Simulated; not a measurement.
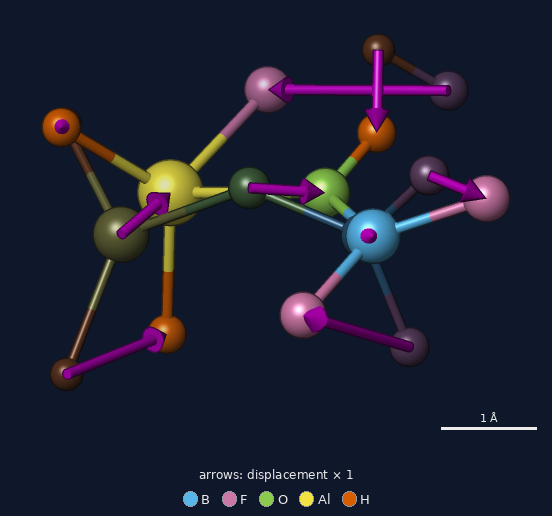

A relaxation of AlBH$_{3}$OF$_{3}$. The starting structure is drawn faded, the final one solid; purple arrows show the displacements, at their true length. The two geometries are superimposed by the best rigid fit.

Style: ball-and-stick. Shown at a tilt.

The run was meant to prepare an end point of a later path (reaction) calculation, from a guessed geometry; whether the relaxed structure still is that end point isn't judged here.

Level of theory: RKS BLYP-D4/def2-SVP.

Input
```yaml
crystal:
  periodic: [false, false, false]
  atoms:
    - { symbol: B, position_ang: [-0.094518, -0.239996, -0.401992] }
    - { symbol: F, position_ang: [0.113066, -0.383519, 2.108942] }
    - { symbol: F, position_ang: [0.965792, 0.56475, -0.500644] }
    - { symbol: F, position_ang: [-1.315372, 0.303316, -0.495102] }
    - { symbol: O, position_ang: [0.079729, -1.607953, -0.293461] }
    - { symbol: Al, position_ang: [-0.867015, -3.067425, -0.372902] }
    - { symbol: H, position_ang: [-0.428202, -4.174859, 0.676306] }
    - { symbol: H, position_ang: [-1.977597, -3.210353, -1.498127] }
    - { symbol: H, position_ang: [0.692819, -1.020661, 1.745081] }
basis:
  gaussian: { orbitals: def2-SVP }
hamiltonian:
  xc: blyp
  dispersion: d4
relax:
  f_tol: 0.03
  max_steps: 50
```

Run as
```bash
dft run input.yaml --threads 2 --pin off --max-ram 3072MiB --backend cpu --events-out ev --progress --plain --runs-dir out
```

Describe the change and its energy.

Over 40 accepted moves (46 points after the start) the energy falls by 1.098 eV. Largest force component: 0.88 eV/Å at the start, 0.012 eV/Å at the end. The line search rejected the trial steps at points 2, 22, 35, 40, 42, 45 of the run, counted from 0. The largest move after the best rigid fit is that of F2, 2.20 Å. By element the largest moves are F 2.20 Å, H 1.74 Å, Al 0.92 Å, O 0.85 Å, B 0.48 Å. Some distances before and after: F2–Al6 3.785 → 1.724 Å, O5–H9 2.208 → 0.988 Å, F2–H9 0.935 → 2.043 Å, O5–Al6 1.741 → 2.082 Å. New bonds form, among them: F2–Al6 (3.78 → 1.72 Å), O5–H9 (2.21 → 0.99 Å). Bonds break, among them: F2–H9 (0.94 → 2.04 Å). Among the angles between lasting bonds that change: O5–Al6–H8 119.2° → 103.8°, O5–Al6–H7 113.8° → 103.3°, B1–O5–Al6 139.2° → 146.0°. Cost: 95 s on 2 threads of Intel(R) Xeon(R) Platinum 8259CL CPU @ 2.50GHz (Skylake/Cascade Lake), with other jobs on the host, peak memory 0.16 GiB.

Limits of the set-up: the start holds two separate molecules, 2.2 Å apart at their closest, whose relative position is a soft coordinate.
